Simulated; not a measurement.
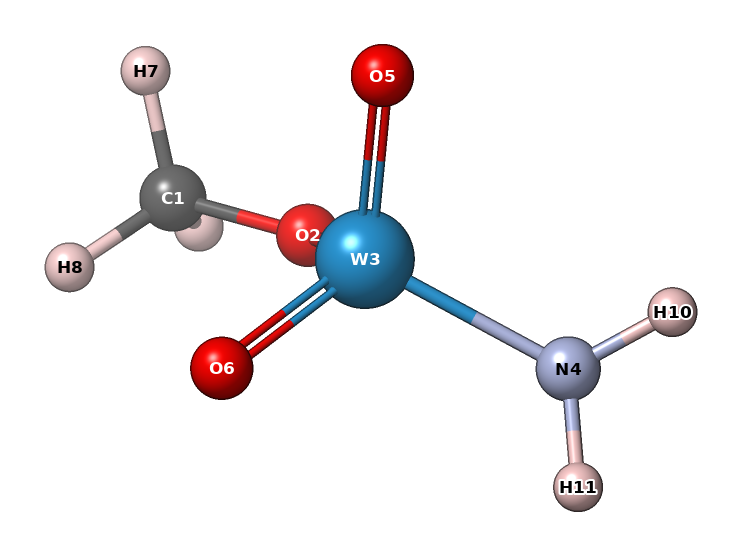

O2 lies behind W3. The molecule seen a little off the W3–O2 bond, W3 in front. Depth is shown by fading: the farther an atom, the more it takes the colour of the background. Charge 0, singlet. The computed structure is the end point of a PBE0-D4/def2-TZVP optimisation.

Question: What is the torsion angle O5–W3–O2–C1? The sign is positive where the front bond must turn clockwise to cover the back bond.

Answer: −76°, synclinal (gauche).

Time and hardware: a run of the PBE0-D4/def2-TZVP relaxation behind this took 39 s of wall time on 4 threads of Intel Xeon 6975P-C. Shared host; development build.
